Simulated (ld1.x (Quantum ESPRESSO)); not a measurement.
# A PAW potential for Cu, from input to tests

Do these settings give a usable potential? It is generated, then checked for transferability, scattering, ghosts and hardness.

The numbers are computed with ld1.x (Quantum ESPRESSO) 7.5 (PBE, scalar-relativistic, spin-unpolarised reference atom).

## 1. Starting point

Typed settings, in words:

| Item | Value |
| --- | --- |
| element | copper (Cu, Z = 29) |
| type | PAW |
| frozen core | [Ar] |
| valence charge | 11 |
| reference configuration | 3d10 4s1 4p0 |
| partial waves | 4s (bound): rcut 1.65, rcutus 2.15 bohr; 4s channel at 0.7 Ry: rcut 1.65, rcutus 2.15 bohr; 4p (bound, empty): rcut 3.45, rcutus 3.70 bohr; 4p channel at 0.5 Ry: rcut 3.45, rcutus 3.70 bohr; 3d (bound): rcut 0.90, rcutus 1.05 bohr; 3d channel at 1.9 Ry: rcut 0.90, rcutus 1.05 bohr |
| local potential | all-electron potential smoothed inside 3.00 bohr (lloc = -1) |
| core correction | Bessel-smoothed model core inside 0.90 bohr |
| augmentation charge | BESSEL, radius 0.65 bohr |

## 2. Generating the potential

The input, Cu.in:

```
 &input
   title='Cu', zed=29., rel=1, dft='PBE', iswitch=3,
   config='[Ar] 3d10 4s1 4p0',
   nld=3, rlderiv=4.00, eminld=-2.0, emaxld=5.0, deld=0.02
 /
 &inputp
   pseudotype=3, lpaw=.true., tm=.true., lloc=-1, rcloc=3.00,
   nlcc=.true., new_core_ps=.true., rcore=0.90,
   which_augfun='BESSEL', rmatch_augfun=0.65,
   file_pseudopw='Cu.UPF', file_wfcaegen='ae.wfc', file_wfcncgen='nc.wfc', file_beta='beta', file_chi='chi', file_wfcusgen='us.wfc'
 /
6
4S  1  0   1.00   0.00  1.65  2.15  0.0
4S  1  0   0.00   0.70  1.65  2.15  0.0
4P  2  1   0.00   0.00  3.45  3.70  0.0
4P  2  1   0.00   0.50  3.45  3.70  0.0
3D  3  2  10.00   0.00  0.90  1.05  0.0
3D  3  2   0.00   1.90  0.90  1.05  0.0
 &test
   configts(1)='3d10 4s1 4p0'
 /
```

Run with:

```console
ld1.x < Cu.in > Cu.out
```

What the program wrote to Cu.out (without the banner and most projector matrices):

```text
     Program LD1 v.7.5
     --------------------------- All-electron run ----------------------------

     Cu
     scalar relativistic calculation

     atomic number is 29.00
     dft =PBE   lsd =0 sic =0 latt =0  beta=0.20 tr2=1.0E-14
     Exchange-correlation= PBE
                           (   1   4   3   4   0   0   0)
     mesh =1199 r(mesh) = 100.25372 a.u. xmin = -7.00 dx = 0.01250
     1 Ry =  13.60569312 eV, c = 137.03599908

     n l     nl                  e(Ry)          e(Ha)          e(eV)
     1 0     1S 1( 2.00)      -650.5489      -325.2745     -8851.1694
     2 0     2S 1( 2.00)       -78.0904       -39.0452     -1062.4738
     2 1     2P 1( 6.00)       -67.3965       -33.6983      -916.9763
     3 0     3S 1( 2.00)        -8.4305        -4.2153      -114.7030
     3 1     3P 1( 6.00)        -5.3024        -2.6512       -72.1430
     3 2     3D 1(10.00)        -0.3703        -0.1851        -5.0378
     4 0     4S 1( 1.00)        -0.3388        -0.1694        -4.6093
     4 1     4P 1( 0.00)        -0.0512        -0.0256        -0.6967

     final scf error:  5.3E-15 reached in  32 iterations

     Etot =   -3309.701531 Ry,   -1654.850765 Ha,  -45030.783357 eV

     Ekin =    3358.932341 Ry,    1679.466170 Ha,   45700.602648 eV
     Encl =   -7969.314771 Ry,   -3984.657386 Ha, -108428.051175 eV
     Eh   =    1435.751702 Ry,     717.875851 Ha,   19534.397054 eV
     Exc  =    -135.070802 Ry,     -67.535401 Ha,   -1837.731883 eV

     normalization and overlap integrals

     s(1S/1S) =  1.000000  <r> =   0.0521  <r2> =    0.0037  r(max) =   0.0341
     s(2S/2S) =  1.000000  <r> =   0.2352  <r2> =    0.0653  r(max) =   0.1960
     s(2P/2P) =  1.000000  <r> =   0.2064  <r2> =    0.0523  r(max) =   0.1585
     s(3S/3S) =  1.000000  <r> =   0.7119  <r2> =    0.5863  r(max) =   0.6112
     s(3P/3P) =  1.000000  <r> =   0.7494  <r2> =    0.6650  r(max) =   0.6189
     s(3D/3D) =  1.000000  <r> =   1.0474  <r2> =    1.5756  r(max) =   0.6036
     s(4S/4S) =  1.000000  <r> =   2.9362  <r2> =   10.2155  r(max) =   2.2710
     s(4P/4P) =  1.000000  <r> =   5.1791  <r2> =   33.4210  r(max) =   3.6517

     ------------------------ End of All-electron run ------------------------

     --------------------- Generating PAW atomic setup --------------------

      Generating local potential from pseudized AE potential:
      Matching radius rcloc =   3.0000

      Local pseudo, rcloc= 3.027 Estimated cut-off energy=     2.65 Ry

      Computing core charge for nlcc:

       r > 0.90 : true rho core
      Core charge pseudized with two Bessel functions
      Integrated core pseudo-charge :  10.39
      Wfc-us  4S rcutus= 2.133  Estimated cut-off energy=     9.60 Ry
      Wfc-us  4S rcutus= 2.133  Estimated cut-off energy=    11.36 Ry
      Wfc-us  4P rcutus= 3.698  Estimated cut-off energy=     5.48 Ry
      Wfc-us  4P rcutus= 3.698  Estimated cut-off energy=     7.56 Ry
      Wfc-us  3D rcutus= 1.059  Estimated cut-off energy=   101.97 Ry
      Wfc-us  3D rcutus= 1.059  Estimated cut-off energy=   120.69 Ry

     Required augmentation: BESSEL   radius:    0.650000
     Suggested rho cutoff for augmentation: 234.53 Ry

     Estimated PAW energy = -212.944499 Ryd

     The PAW screened D coefficients
     0.21489     0.23942     0.00000     0.00000     0.00000     0.00000
     0.23942     0.26474     0.00000     0.00000     0.00000     0.00000
     0.00000     0.00000     0.02075     0.02424     0.00000     0.00000
     0.00000     0.00000     0.02424     0.03116     0.00000     0.00000
     0.00000     0.00000     0.00000     0.00000    -7.05550    -3.96976
     0.00000     0.00000     0.00000     0.00000    -3.96976    -2.60355

     The PAW descreened D coefficients (US)
    -0.48431    -0.53793     0.00000     0.00000     0.00000     0.00000
    -0.53793    -0.60116     0.00000     0.00000     0.00000     0.00000
     0.00000     0.00000    -0.24347    -0.26079     0.00000     0.00000
     0.00000     0.00000    -0.26079    -0.29028     0.00000     0.00000
     0.00000     0.00000     0.00000     0.00000    -5.91204    -3.12509
     0.00000     0.00000     0.00000     0.00000    -3.12509    -1.98253

     ------------------- End of pseudopotential generation -------------------

     [... the all-electron block is printed once more ...]


     Computing logarithmic derivative in   4.01073
     Computing logarithmic derivative in   4.01073
     Computing the partial wave expansion
     R is outside the sphere for l=    0 j= 0.00
     R is outside the sphere for l=    0 j= 0.00
     R is outside the sphere for l=    1 j= 0.00
     R is outside the sphere for l=    1 j= 0.00
     R is outside the sphere for l=    2 j= 0.00
     R is outside the sphere for l=    2 j= 0.00

     ---------------------- Testing the pseudopotential ----------------------

     Cu
     scalar relativistic calculation

     atomic number is 29.00   valence charge is 11.00
     dft = SLA  PW   PBX  PBC   lsd =0 sic =0 latt =0  beta=0.20 tr2=1.0E-14
     mesh =1199 r(mesh) = 100.25372 xmin = -7.00 dx = 0.01250

     n l     nl             e AE (Ry)        e PS (Ry)    De AE-PS (Ry)
     3 2     3D   1(10.00)       -0.37027       -0.37032        0.00006
     1 0     4S   1( 1.00)       -0.33878       -0.33881        0.00003
     2 1     4P   1( 0.00)       -0.05121       -0.05125        0.00004

     eps = 3.7E-15  iter =  6

     Etot =   -3309.701531 Ry,   -1654.850765 Ha,  -45030.783357 eV
     Etotps =  -212.944507 Ry,    -106.472253 Ha,   -2897.257613 eV

     Ekin =     187.494709 Ry,      93.747355 Ha,    2550.995475 eV
     Encl =    -365.861281 Ry,    -182.930641 Ha,   -4977.796321 eV
     Ehrt =     100.492802 Ry,      50.246401 Ha,    1367.274230 eV
     Ecxc =    -135.070737 Ry,     -67.535369 Ha,   -1837.730998 eV
     (Ecc =     -23.392535 Ry,     -11.696267 Ha,    -318.271649 eV)

     ---------------------- End of pseudopotential test ----------------------
```

Run time: 2 s. Hardware: 1 thread of Neoverse-V1, shared host. This counts the later configuration tests of the new file too.

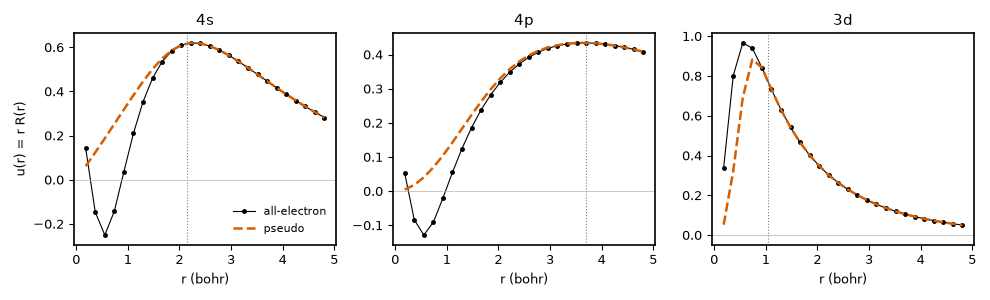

All-electron and pseudo partial waves (4s, 4p, 3d), with the matching radii dotted. The curves join 26 sampled radii, too few to resolve the innermost nodes.

## 3. Testing the new file in other configurations

The input, Cu.test.in:

```
 &input
   title='Cu', zed=29., rel=1, dft='PBE', iswitch=2,
   config='[Ar] 3d10 4s1 4p0'
 /
 &test
   file_pseudo='Cu.UPF', nconf=8,
   configts(1)='3d10 4s1 4p0',
   configts(2)='3d10 4s0 4p0',
   configts(3)='3d9 4s0 4p0',
   configts(4)='3d8 4s0 4p0',
   configts(5)='3d9 4s2 4p0',
   configts(6)='3d9 4s1 4p0',
   configts(7)='3d9 4s1 4p1',
   configts(8)='3d10 4s0 4p1'
 /
```

Run with:

```console
ld1.x < Cu.test.in > Cu.test.out
```

Cu.test.out, the pseudopotential blocks, each with the warnings that came before it:

```text
     ---------------------- Testing the pseudopotential ----------------------

     Cu
     scalar relativistic calculation

     atomic number is 29.00   valence charge is 11.00
     dft =SLA  PW   PBX  PBC   lsd =0 sic =0 latt =0  beta=0.20 tr2=1.0E-14
     mesh =1199 r(mesh) = 100.25372 xmin = -7.00 dx = 0.01250

     n l     nl             e AE (Ry)        e PS (Ry)    De AE-PS (Ry)
     3 2     3D   1(10.00)       -0.37027       -0.37032        0.00006
     1 0     4S   1( 1.00)       -0.33878       -0.33881        0.00003
     2 1     4P   1( 0.00)       -0.05121       -0.05125        0.00004

     eps = 3.0E-15  iter =  6

     Etot =   -3309.701531 Ry,   -1654.850765 Ha,  -45030.783357 eV
     Etotps =  -212.944507 Ry,    -106.472253 Ha,   -2897.257608 eV

     Ekin =     187.494710 Ry,      93.747355 Ha,    2550.995480 eV
     Encl =    -365.861281 Ry,    -182.930641 Ha,   -4977.796319 eV
     Ehrt =     100.492802 Ry,      50.246401 Ha,    1367.274229 eV
     Ecxc =    -135.070737 Ry,     -67.535369 Ha,   -1837.730998 eV
     (Ecc =     -23.392535 Ry,     -11.696267 Ha,    -318.271649 eV)

     ---------------------- End of pseudopotential test ----------------------

     ---------------------- Testing the pseudopotential ----------------------

     Cu
     scalar relativistic calculation

     atomic number is 29.00   valence charge is 11.00
     dft =SLA  PW   PBX  PBC   lsd =0 sic =0 latt =0  beta=0.20 tr2=1.0E-14
     mesh =1199 r(mesh) = 100.25372 xmin = -7.00 dx = 0.01250

     n l     nl             e AE (Ry)        e PS (Ry)    De AE-PS (Ry)
     3 2     3D   1(10.00)       -1.00387       -1.00262       -0.00126
     1 0     4S   1( 0.00)       -0.87409       -0.87508        0.00099
     2 1     4P   1( 0.00)       -0.48142       -0.48193        0.00052

     eps = 4.1E-15  iter =  9

     Etot =   -3309.102669 Ry,   -1654.551334 Ha,  -45022.635421 eV
     Etotps =  -212.345090 Ry,    -106.172545 Ha,   -2889.102136 eV
     dEtot_ae =       0.598862 Ry
     dEtot_ps =       0.599416 Ry,   Delta E=      -0.000554 Ry

     Ekin =     187.505973 Ry,      93.752986 Ha,    2551.148723 eV
     Encl =    -358.870671 Ry,    -179.435335 Ha,   -4882.684215 eV
     Ehrt =      93.801318 Ry,      46.900659 Ha,    1276.231952 eV
     Ecxc =    -134.781711 Ry,     -67.390855 Ha,   -1833.798595 eV
     (Ecc =     -23.392535 Ry,     -11.696267 Ha,    -318.271649 eV)

     ---------------------- End of pseudopotential test ----------------------

     Warning: n=3, l=2 expected 0 nodes, found 1
     ---------------------- Testing the pseudopotential ----------------------

     Cu
     scalar relativistic calculation

     atomic number is 29.00   valence charge is 11.00
     dft =SLA  PW   PBX  PBC   lsd =0 sic =0 latt =0  beta=0.20 tr2=1.0E-14
     mesh =1199 r(mesh) = 100.25372 xmin = -7.00 dx = 0.01250

     n l     nl             e AE (Ry)        e PS (Ry)    De AE-PS (Ry)
     3 2     3D   1( 9.00)       -2.17762       -2.18961        0.01199  !
     1 0     4S   1( 0.00)       -1.64243       -1.64277        0.00034
     2 1     4P   1( 0.00)       -1.12816       -1.12965        0.00149

     eps = 1.4E-15  iter =  7

     Etot =   -3307.534761 Ry,   -1653.767381 Ha,  -45001.302955 eV
     Etotps =  -210.773780 Ry,    -105.386890 Ha,   -2867.723363 eV
     dEtot_ae =       2.166770 Ry
     dEtot_ps =       2.170727 Ry,   Delta E=      -0.003957 Ry

     Ekin =     184.337807 Ry,      92.168903 Ha,    2508.043627 eV
     Encl =    -343.736507 Ry,    -171.868253 Ha,   -4676.773425 eV
     Ehrt =      82.325427 Ry,      41.162713 Ha,    1120.094490 eV
     Ecxc =    -133.700506 Ry,     -66.850253 Ha,   -1819.088056 eV
     (Ecc =     -23.392535 Ry,     -11.696267 Ha,    -318.271649 eV)

     ---------------------- End of pseudopotential test ----------------------

     ---------------------- Testing the pseudopotential ----------------------

     Cu
     scalar relativistic calculation

     atomic number is 29.00   valence charge is 11.00
     dft =SLA  PW   PBX  PBC   lsd =0 sic =0 latt =0  beta=0.20 tr2=1.0E-14
     mesh =1199 r(mesh) = 100.25372 xmin = -7.00 dx = 0.01250

     n l     nl             e AE (Ry)        e PS (Ry)    De AE-PS (Ry)
     3 2     3D   1( 8.00)       -3.59499       -3.65444        0.05945  !
     1 0     4S   1( 0.00)       -2.53770       -2.53960        0.00190
     2 1     4P   1( 0.00)       -1.91536       -1.93489        0.01953  !

     eps = 1.7E-16  iter =  9

     Etot =   -3304.666857 Ry,   -1652.333428 Ha,  -44962.283127 eV
     Etotps =  -207.873506 Ry,    -103.936753 Ha,   -2828.263137 eV
     dEtot_ae =       5.034674 Ry
     dEtot_ps =       5.071000 Ry,   Delta E=      -0.036326 Ry

     Ekin =     177.817788 Ry,      88.908894 Ha,    2419.334257 eV
     Encl =    -323.129153 Ry,    -161.564577 Ha,   -4396.396098 eV
     Ehrt =      69.638757 Ry,      34.819379 Ha,     947.483560 eV
     Ecxc =    -132.200898 Ry,     -66.100449 Ha,   -1798.684856 eV
     (Ecc =     -23.392535 Ry,     -11.696267 Ha,    -318.271649 eV)

     ---------------------- End of pseudopotential test ----------------------

     ---------------------- Testing the pseudopotential ----------------------

     Cu
     scalar relativistic calculation

     atomic number is 29.00   valence charge is 11.00
     dft =SLA  PW   PBX  PBC   lsd =0 sic =0 latt =0  beta=0.20 tr2=1.0E-14
     mesh =1199 r(mesh) = 100.25372 xmin = -7.00 dx = 0.01250

     n l     nl             e AE (Ry)        e PS (Ry)    De AE-PS (Ry)
     3 2     3D   1( 9.00)       -0.69958       -0.71290        0.01332  !
     1 0     4S   1( 2.00)       -0.42717       -0.42546       -0.00170
     2 1     4P   1( 0.00)       -0.08609       -0.08675        0.00066

     eps = 6.9E-16  iter = 13

     Etot =   -3309.556741 Ry,   -1654.778371 Ha,  -45028.813395 eV
     Etotps =  -212.793961 Ry,    -106.396981 Ha,   -2895.209338 eV
     dEtot_ae =       0.144790 Ry
     dEtot_ps =       0.150545 Ry,   Delta E=      -0.005756 Ry

     Ekin =     185.741898 Ry,      92.870949 Ha,    2527.147257 eV
     Encl =    -361.056076 Ry,    -180.528038 Ha,   -4912.418170 eV
     Ehrt =      97.044227 Ry,      48.522113 Ha,    1320.353968 eV
     Ecxc =    -134.524010 Ry,     -67.262005 Ha,   -1830.292394 eV
     (Ecc =     -23.392535 Ry,     -11.696267 Ha,    -318.271649 eV)

     ---------------------- End of pseudopotential test ----------------------

     ---------------------- Testing the pseudopotential ----------------------

     Cu
     scalar relativistic calculation

     atomic number is 29.00   valence charge is 11.00
     dft =SLA  PW   PBX  PBC   lsd =0 sic =0 latt =0  beta=0.20 tr2=1.0E-14
     mesh =1199 r(mesh) = 100.25372 xmin = -7.00 dx = 0.01250

     n l     nl             e AE (Ry)        e PS (Ry)    De AE-PS (Ry)
     3 2     3D   1( 9.00)       -1.38593       -1.39798        0.01205  !
     1 0     4S   1( 1.00)       -0.99920       -0.99802       -0.00118
     2 1     4P   1( 0.00)       -0.56486       -0.56544        0.00057

     eps = 8.9E-15  iter = 14

     Etot =   -3308.850568 Ry,   -1654.425284 Ha,  -45019.205425 eV
     Etotps =  -212.089273 Ry,    -106.044637 Ha,   -2885.621563 eV
     dEtot_ae =       0.850962 Ry
     dEtot_ps =       0.855234 Ry,   Delta E=      -0.004271 Ry

     Ekin =     185.362671 Ry,      92.681336 Ha,    2521.987621 eV
     Encl =    -353.216949 Ry,    -176.608474 Ha,   -4805.761411 eV
     Ehrt =      89.893483 Ry,      44.946741 Ha,    1223.063137 eV
     Ecxc =    -134.128478 Ry,     -67.064239 Ha,   -1824.910911 eV
     (Ecc =     -23.392535 Ry,     -11.696267 Ha,    -318.271649 eV)

     ---------------------- End of pseudopotential test ----------------------

     ---------------------- Testing the pseudopotential ----------------------

     Cu
     scalar relativistic calculation

     atomic number is 29.00   valence charge is 11.00
     dft =SLA  PW   PBX  PBC   lsd =0 sic =0 latt =0  beta=0.20 tr2=1.0E-14
     mesh =1199 r(mesh) = 100.25372 xmin = -7.00 dx = 0.01250

     n l     nl             e AE (Ry)        e PS (Ry)    De AE-PS (Ry)
     3 2     3D   1( 9.00)       -0.85163       -0.86213        0.01050  !
     1 0     4S   1( 1.00)       -0.52491       -0.52376       -0.00115
     2 1     4P   1( 1.00)       -0.15499       -0.15498       -0.00001

     eps = 8.1E-15  iter = 15

     Etot =   -3309.200967 Ry,   -1654.600483 Ha,  -45023.972836 eV
     Etotps =  -212.439843 Ry,    -106.219921 Ha,   -2890.391308 eV
     dEtot_ae =       0.500564 Ry
     dEtot_ps =       0.504664 Ry,   Delta E=      -0.004100 Ry

     Ekin =     185.574162 Ry,      92.787081 Ha,    2524.865101 eV
     Encl =    -359.081517 Ry,    -179.540758 Ha,   -4885.552921 eV
     Ehrt =      95.474731 Ry,      47.737366 Ha,    1298.999892 eV
     Ecxc =    -134.407219 Ry,     -67.203610 Ha,   -1828.703380 eV
     (Ecc =     -23.392535 Ry,     -11.696267 Ha,    -318.271649 eV)

     ---------------------- End of pseudopotential test ----------------------

     ---------------------- Testing the pseudopotential ----------------------

     Cu
     scalar relativistic calculation

     atomic number is 29.00   valence charge is 11.00
     dft =SLA  PW   PBX  PBC   lsd =0 sic =0 latt =0  beta=0.20 tr2=1.0E-14
     mesh =1199 r(mesh) = 100.25372 xmin = -7.00 dx = 0.01250

     n l     nl             e AE (Ry)        e PS (Ry)    De AE-PS (Ry)
     3 2     3D   1(10.00)       -0.52571       -0.52500       -0.00070
     1 0     4S   1( 0.00)       -0.44612       -0.44645        0.00033
     2 1     4P   1( 1.00)       -0.12603       -0.12612        0.00009

     eps = 8.8E-15  iter = 11

     Etot =   -3309.397502 Ry,   -1654.698751 Ha,  -45026.646835 eV
     Etotps =  -212.640216 Ry,    -106.320108 Ha,   -2893.117525 eV
     dEtot_ae =       0.304029 Ry
     dEtot_ps =       0.304290 Ry,   Delta E=      -0.000262 Ry

     Ekin =     187.553741 Ry,      93.776870 Ha,    2551.798641 eV
     Encl =    -364.028938 Ry,    -182.014469 Ha,   -4952.866017 eV
     Ehrt =      98.810269 Ry,      49.405135 Ha,    1344.382199 eV
     Ecxc =    -134.975288 Ry,     -67.487644 Ha,   -1836.432348 eV
     (Ecc =     -23.392535 Ry,     -11.696267 Ha,    -318.271649 eV)

     ---------------------- End of pseudopotential test ----------------------
```

Excitation and ionisation energies from 3d10 4s1 4p0, with the error of the potential. A star marks tests that logged a warning.

```tsv
valence configuration	charge	ΔE all-electron (eV)	error AE − PS (meV)
3d10 4s0 4p0	+1	8.148	-7.5
3d9 4s0 4p0 *	+2	29.480	-54
3d8 4s0 4p0	+3	68.500	-494
3d9 4s2 4p0	0	1.970	-78
3d9 4s1 4p0	+1	11.578	-58
3d9 4s1 4p1	0	6.811	-56
3d10 4s0 4p1	0	4.137	-3.6
```

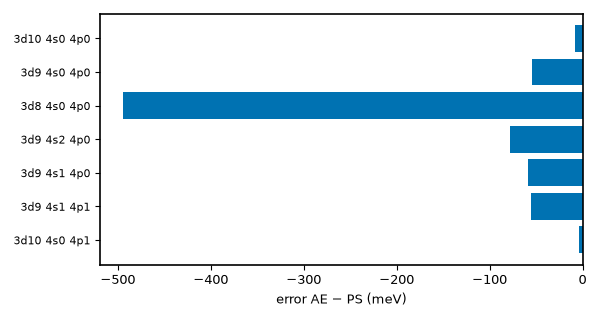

Error of the potential in each test configuration.

## 4. Logarithmic derivatives

Taken from the files of the generation run. The phase is arctan(r·u′/u) with u = r·R, unwrapped, with energies in Ry. A pole is an energy at which the radial function vanishes at the test radius. The pseudo phase is shifted by a multiple of π to meet the all-electron one at the reference energy. Levels narrower than the energy grid can be missing from the poles. Left out: s, where the overlap operator is not positive , so their phases aren't trusted. The last column is the largest difference on the grid between −1 and +1 Ry.

```tsv
channel	radius (bohr)	reference (Ry)	poles AE	poles PS	window around the reference with phases within 0.05 rad (Ry)	largest difference near zero (rad)
p	4.01	-0.05	0.51, 3.30	0.50, 3.07	below 1.5	0.000
d	4.01	-0.37	-0.36, 1.55, 4.59	-0.36, 1.55, 4.64	the whole range	0.004
```

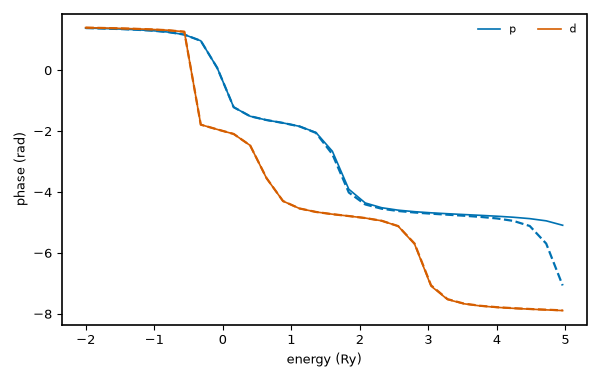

All-electron (solid) and pseudo (dashed) phases against energy.

## 5. Plane-wave convergence, by spherical Bessel functions

A separate test, outside the generator: the pseudo-atom's Hamiltonian at the reference potential is diagonalised in spherical Bessel functions j_l(qr) that vanish at 20 bohr, with q² up to the cutoff.

No cutoffs are read. The overlap operator is not positive in s (lowest eigenvalue -2.779), so the test is not defined there. The ghost test is not conclusive.

## 6. What came out

| quantity | value |
| --- | --- |
| cutoffs | not determined |
| bound ghosts | not determined |
| largest test error (AE − PS) | -494 meV, for 3d8 4s0 4p0 |
| largest phase difference near zero energy, channels read | 0.004 rad |
| lowest eigenvalue of the overlap (Bessel basis) | -2.779 (s) |

The overlap operator is not positive definite in s, so a plane-wave run would break down once the basis is large enough. The worst unpolarised test, 3d8 4s0 4p0, is off by 494 meV on 68.5 eV; by total energies transferability rates as poor. That test lies far up in energy; among those under 40 eV, nearer to bonding, the largest error is 78 meV. No cutoffs are read. Ghosts could not be judged. Near zero energy the phases of the channels with partial waves that could be evaluated agree within 0.004 rad. All of this concerns the isolated atom, not yet a solid.
